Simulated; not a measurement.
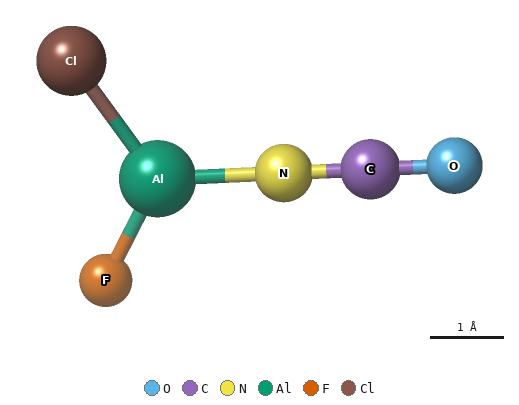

The structure (ball-and-stick view, seen at a tilt). Sticks mark near contacts. Bond lengths as drawn: Al–Cl 2.07 Å, Al–F 1.65 Å, Al–N 1.75 Å, C–N 1.20 Å and C–O 1.17 Å.

**Single-point calculation of CAlClFNO**

System: CAlClFNO.
Method: wB97M-V/def2-SVP, RKS.

The geometry was optimised with wB97X-V/def2-SVP.

Output
```
Functional definition: wB97M-V
  name "wB97M-V"
  parameter omega = 0.3/bohr
  parameter cx = 0.15
  parameter cx01 = 1.007
  parameter cx10 = 0.259
  parameter css00 = 0.443
  parameter css04 = -1.437
  parameter css10 = -4.535
  parameter css20 = -3.390
  parameter css43 = 4.278
  parameter cos00 = 1.000
  parameter cos10 = 1.358
  parameter cos20 = 2.924
  parameter cos21 = -8.812
  parameter cos60 = -1.390
  parameter cos61 = 9.142
  parameter b = 6.0
  parameter c = 0.01
  gx(w, u) = 1 - cx + cx01*u + cx10*w
  gss(w, u) = css00 + css04*u^4 + css10*w + css20*w^2 + css43*w^4*u^3
  gos(w, u) = cos00 + cos10*w + (cos20 + cos21*u)*w^2 + (cos60 + cos61*u)*w^6
  exchange = spin_sum(e_x_unif_sr(omega)*gx(b97_w, b97_u_x)) + cx*exact_x_sr(omega) + exact_x_lr(omega)
  correlation = spin_sum(e_c_pw_mod_same_spin*gss(b97_w, b97_u_same))
      + integral(e_c_pw_mod_opposite_spin*gos(b97_w_opposite, b97_u_opposite)) + vv10(b, c)
859 factors; integrals over basis functions are off by at most 6.7e-4 eV
198 factors; integrals over basis functions are off by at most 1.1e-5 eV
mean field evaluation 1: about -26395.9406 eV, gradient 5.5e1 eV
mean field evaluation 2: about -26395.9738 eV, gradient 5.9e1 eV
mean field evaluation 4: about -26401.4331 eV, gradient 2.5e0 eV
mean field evaluation 8: about -26401.5617 eV, gradient 2.2e-1 eV
mean field evaluation 16: about -26401.5619 eV, gradient 1.8e-4 eV
mean field -26401.56187347 eV, -970.2395032285 hartree, gradient 2.8e-5 eV, S^2 0.000000; 0 other end points of the search recorded, 0 dependent functions left out
reference -26401.56191420 eV, -970.2395047254 hartree; 30, 30 occupied and 62, 62 virtual orbitals, 859 factors
Total energy: -26401.56191420 eV, -970.2395047254 hartree
```

The run was set up as follows.

Input file
```yaml
crystal:
  periodic: [false, false, false]
  atoms:
    - {symbol: O, position_ang: [-1.730421, -0.371177, 2.372004]}
    - {symbol: C, position_ang: [-1.044903, -0.250844, 1.436219]}
    - {symbol: N, position_ang: [-0.337227, -0.124928, 0.469865]}
    - {symbol: Al, position_ang: [0.694402, 0.055235, -0.936959]}
    - {symbol: F, position_ang: [1.370034, -1.285566, -1.626826]}
    - {symbol: Cl, position_ang: [1.090215, 1.913280, -1.760604]}
basis:
  gaussian:
    orbitals: def2-SVP
hamiltonian:
  xc: {name: wB97M-V}
```

Launch command:
```bash
dft run job.yaml --threads 1 --pin off --max-ram 3480MiB --events-out events.jsonl --progress --plain --runs-dir runs
```

Key numbers

| quantity | value |
| --- | --- |
| outcome | converged |
| total energy | −970.239505 hartree |
| basis functions | 92 |
| SCF solution under orbital rotations | stable |
| hardware | 1 thread of Intel Xeon (Granite Rapids), 32 GiB of memory available, shared host |
| wall time | 6.9 s |
| peak memory | 0.26 GiB |
